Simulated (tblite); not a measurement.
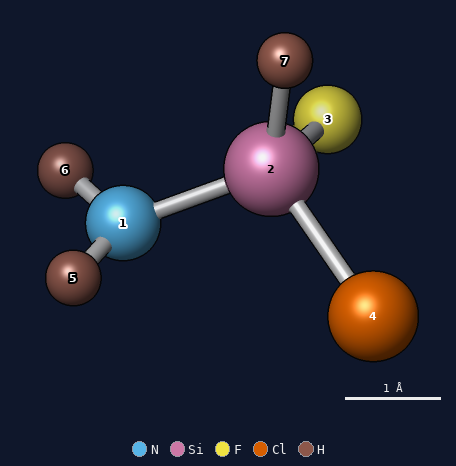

Fig. 1: The input geometry (ball-and-stick view, seen at a tilt; atoms are numbered from 1 in the order of the input). Bond lengths as drawn: Cl–Si 2.00 Å, F–Si 1.61 Å, H–N 1.01 Å, H–Si 1.45 Å and N–Si 1.71 Å.

# SiNH3ClF: frequency calculation

SiNH3ClF, SMILES N[SiH](F)Cl, computed with GFN2-xTB, R-SCC (tblite 0.8.0).

The geometry was optimised with GFN2-xTB.

### Input file (xtb_job.py)
```python
# GFN2-xTB harmonic vibrations
import json
import numpy as np
from tblite.interface import Calculator
from tblite.interface import symbols_to_numbers
from ase.data import atomic_masses

symbols = list(map(str, np.loadtxt("input.xyz", skiprows=2, usecols=0, dtype=str, ndmin=1)))
numbers = np.array(symbols_to_numbers(symbols))
positions = np.loadtxt("input.xyz", skiprows=2, usecols=(1, 2, 3), ndmin=2) / 0.5291772

tb = Calculator("GFN2-xTB", numbers, positions, charge=0, uhf=0)
tb.set("verbosity", 0)
tb.set("accuracy", 0.01)
result = tb.singlepoint()
h = 0.005  # bohr
n = positions.size
H, D = np.zeros((n, n)), np.zeros((n, 3))
for a in range(n):
    g, d = [], []
    for sign in (1, -1):
        x = positions.ravel().copy()
        x[a] += sign * h
        tb.update(x.reshape(-1, 3))
        y = tb.singlepoint()
        g.append(y.get('gradient').ravel())
        d.append(y.get('dipole'))
    H[a], D[a] = (g[0] - g[1]) / (2 * h), (d[0] - d[1]) / (2 * h)
mass = np.repeat(atomic_masses[numbers], 3)
H = (H + H.T) / 2 / np.sqrt(np.outer(mass, mass))
# project out translations and rotations
com = positions - atomic_masses[numbers] @ positions / atomic_masses[numbers].sum()
T = [np.tile(v, len(numbers)) for v in np.eye(3)] + [np.cross(com, v).ravel() for v in np.eye(3)]
U, sv, _ = np.linalg.svd((np.array(T) * np.sqrt(mass)).T)
Q = U[:, (sv > 1e-3 * sv.max()).sum():]
w, V = np.linalg.eigh(Q.T @ H @ Q)
freq = np.sign(w) * np.sqrt(np.abs(w)) * 5140.487
inten = (((Q @ V).T / np.sqrt(mass)) @ D) ** 2
inten = inten.sum(axis=1) * 974.88
print(f"E = {result.get('energy'):.8f} Eh, max gradient {np.abs(result.get('gradient')).max():.2e} Eh/bohr")
print("mode   frequency/cm^-1   IR/(km/mol)")
for i, (v, s) in enumerate(zip(freq, inten), 1):
    print(f"{i:4d} {v:14.2f} {s:14.3f}")
zpe = freq[freq > 0].sum() / 2 / 219474.63
print(f"imaginary modes: {(freq < -10).sum()}, zero-point energy {zpe:.6f} Eh = {zpe * 627.5095:.4f} kcal/mol")
out = {k: np.asarray(result.get(k)).tolist() for k in ("energy", "gradient", "charges", "dipole", "orbital-energies", "orbital-occupations")}
out.update(symbols=symbols, positions=(positions * 0.529177210903).tolist(), frequencies=freq.tolist(), intensities=inten.tolist(), zpe=zpe)
json.dump(out, open("results.json", "w"))
```

### File input.xyz
```
7
start geometry
N     -0.823847    -0.679429    -0.120761
Si     0.506262     0.372986     0.078246
F      0.892340     0.223726     1.630385
Cl    -0.120705     2.232668    -0.292276
H     -1.409865    -0.634801    -0.936291
H     -0.792791    -1.611111     0.257413
H      1.748606     0.095862    -0.616715
```

Hardware: 1 thread of Intel Xeon @ 2.70GHz, 189 GiB of memory available, shared host.

Run as:
```bash
python xtb_job.py
```

### Log
```
E = -15.58980672 Eh, max gradient 4.07e-06 Eh/bohr
mode   frequency/cm^-1   IR/(km/mol)
   1         159.55          2.991
   2         175.25          8.149
   3         237.48         25.850
   4         283.01         33.347
   5         442.94        150.402
   6         516.28         80.138
   7         657.24        213.446
   8         679.15         72.164
   9         780.33         57.561
  10         840.83        337.761
  11         944.90        155.488
  12        1498.57         85.714
  13        2351.36        199.524
  14        3495.12         15.565
  15        3534.33          5.428
imaginary modes: 0, zero-point energy 0.037809 Eh = 23.7256 kcal/mol
```

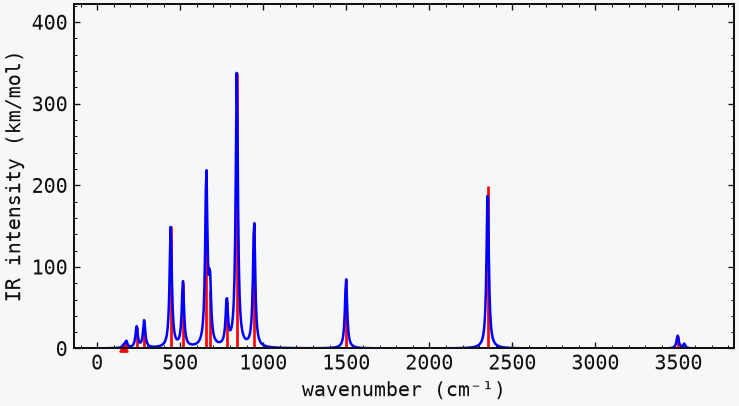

Fig. 2: Harmonic infrared spectrum, unscaled: sticks (degenerate modes added up, dark ones marked on the axis) with a Lorentzian envelope of 16 cm⁻¹ full width, scaled to the tallest stick. 15 modes from 160 to 3534 cm⁻¹, none imaginary. The strongest line is at 841 cm⁻¹ (338 km/mol). All modes, in cm⁻¹ (km/mol): 160 (3.0), 175 (8.1), 237 (26), 283 (33), 443 (150), 516 (80), 657 (213), 679 (72), 780 (58), 841 (338), 945 (155), 1499 (86), 2351 (200), 3495 (15.6), 3534 (5.4).

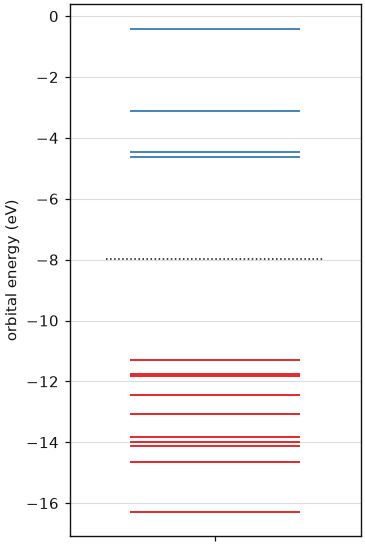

Fig. 3: Orbital energies near the frontier; the dotted line parts filled from empty levels, and levels within 0.02 eV of each other stand side by side. Highest filled −11.31 eV, lowest empty −4.63 eV, 6.68 eV apart.

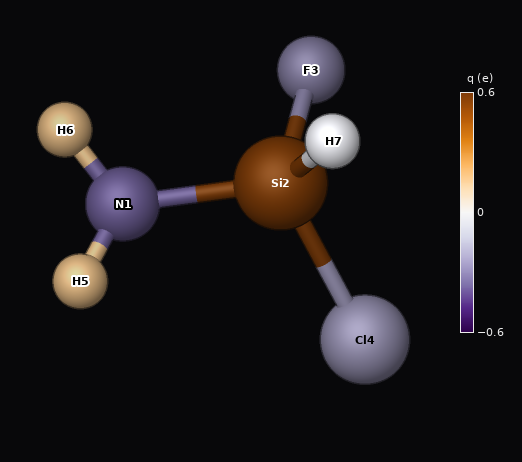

Fig. 4: Mulliken charges, as the colour of each atom (ball-and-stick view, seen at a tilt; atoms are numbered from 1 in the order of the input). By element: N −0.37, Si +0.57, F −0.27, Cl −0.23 and H −0.04 to +0.17 e.

### Summary

- outcome: converged
- total energy: −15.589807 hartree
- basis functions: 29
- largest force: 0.000 eV/Å
- HOMO: −11.31 eV
- LUMO: −4.63 eV
- zero-point energy: 0.037809 hartree
- dipole moment: 3.27 D
- wavenumbers, lowest and highest: 160 and 3534 cm⁻¹
- peak memory: 0.067 GiB

The tblite run behind this (7 atoms in its input) took 0.41 s of wall time on one thread of Intel Xeon at 2.7 GHz. The machine was shared with other jobs.
